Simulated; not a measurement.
SmO

```yaml
crystal:
  lattice:
    - [5.26746, 0.00000, 0.00000]
    - [0.00000, 5.26746, 0.00000]
    - [0.00000, 0.00000, 5.26746]
  atoms:
    - { symbol: Sm, position: [0.50000, 0.00000, 0.00000] }
    - { symbol: Sm, position: [0.00000, 0.50000, 0.00000] }
    - { symbol: Sm, position: [0.00000, 0.00000, 0.50000] }
    - { symbol: Sm, position: [0.50000, 0.50000, 0.50000] }
    - { symbol: O, position: [0.00000, 0.00000, 0.00000] }
    - { symbol: O, position: [0.50000, 0.50000, 0.00000] }
    - { symbol: O, position: [0.50000, 0.00000, 0.50000] }
    - { symbol: O, position: [0.00000, 0.50000, 0.50000] }
```

Space group Fm-3m; started from the rocksalt prototype; changed on purpose from its base cell (volume × 1.040); computed pressure about −3 GPa in this cell; the SCF solution may not be the lowest one; Hubbard U of 6 eV on Sm f only; the program warned that the occupations lower the symmetry; spin-polarised.

Computed with DFT PBE+U, scalar-relativistic, plane waves, PAW.

The density is the valence pseudo-density of a PAW calculation; it isn't the true density close to the nuclei.

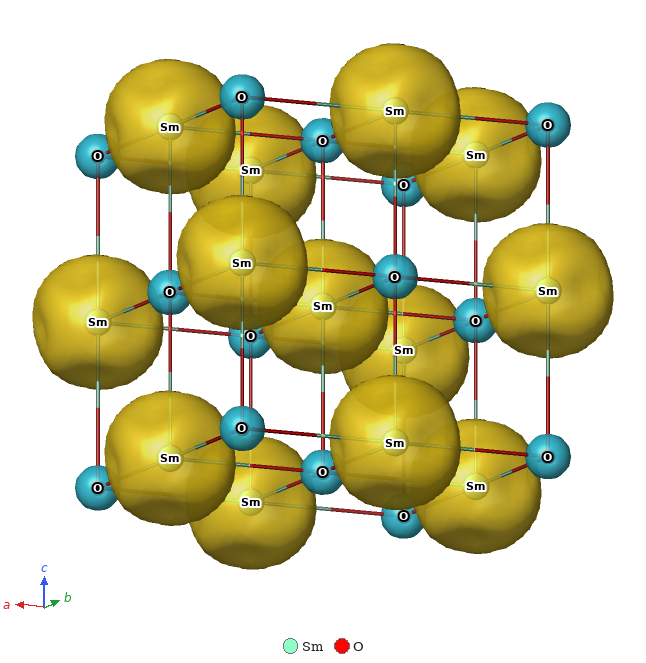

Figure 1. Isosurfaces of the spin density at +0.1 (yellow) and −0.1 e/Å³ (cyan), seen at an oblique angle. Sticks mark near contacts.

### Where is the spin, and how is it ordered?

The spin density sits on Sm: +5.8 μB (×4) in one cell of 8 atoms, with smaller moments on O (up to −0.08 μB): parallel moments, as they must be, since the calculation's own cell holds one magnetic site. The cell of the calculation (2 atoms) carries 6.0 μB of net spin moment.

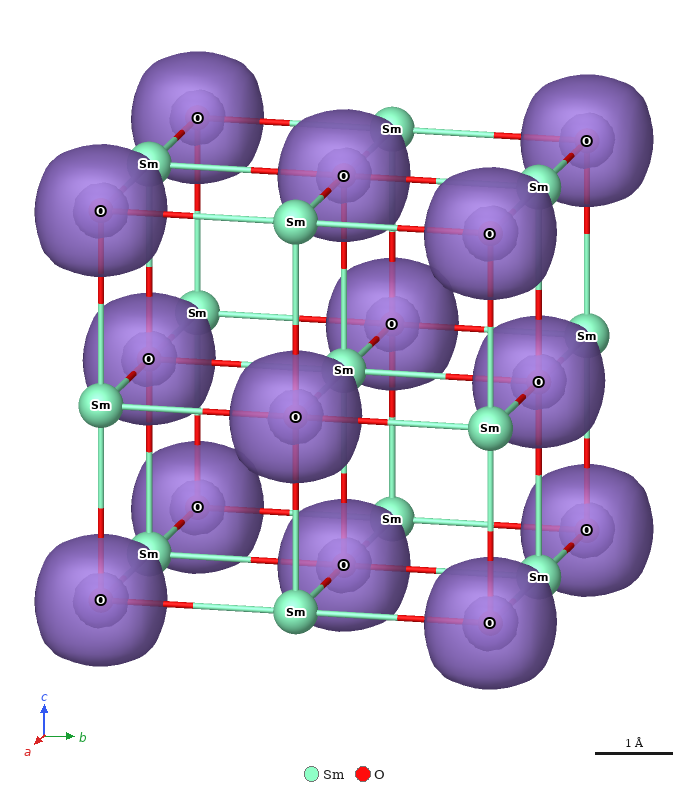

Figure 2. Isosurface of the ELF at 0.7 (purple), seen slightly off an axis. Only the valence region is drawn (cores and ρ < 0.01 e/Å³ removed). Sticks mark near contacts.

### Identify the bonds, lone pairs and shells in this picture.

The ELF exceeds this value in four regions wrapped around O (the valence shell of each), counted in one cell of 8 atoms. Any copies at cell faces, edges or corners count once. Along the contacts the grid gives the following. Sm–O (2.63 Å): the ELF is about 0.10 at the midpoint; no shared electron pair shows on this line.

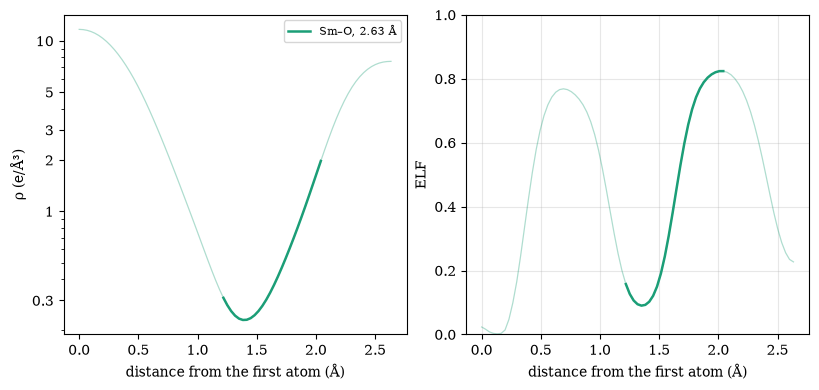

Figure 3. Valence pseudo-density and electron localisation function along straight lines between neighbouring atoms. Thin, pale parts lie inside the atomic spheres.

### What can be read from the curves?

Sm–O (2.63 Å): ρ at the midpoint is about 0.24 e/Å³; the ELF is about 0.10 at the midpoint: no shared electron pair shows on this line.

Run time: the PBE+U single point behind this (2 atoms in its input) took 11 s of wall time on 2 threads of Arm Neoverse V2, with a peak memory of 0.44 GiB. Launch command: `dft run input.yaml --threads 2 --pin off --max-ram 2662MiB --backend cpu --events-out ev --progress --plain --runs-dir out`. The host was shared, so the time is rough. The program was a development build.
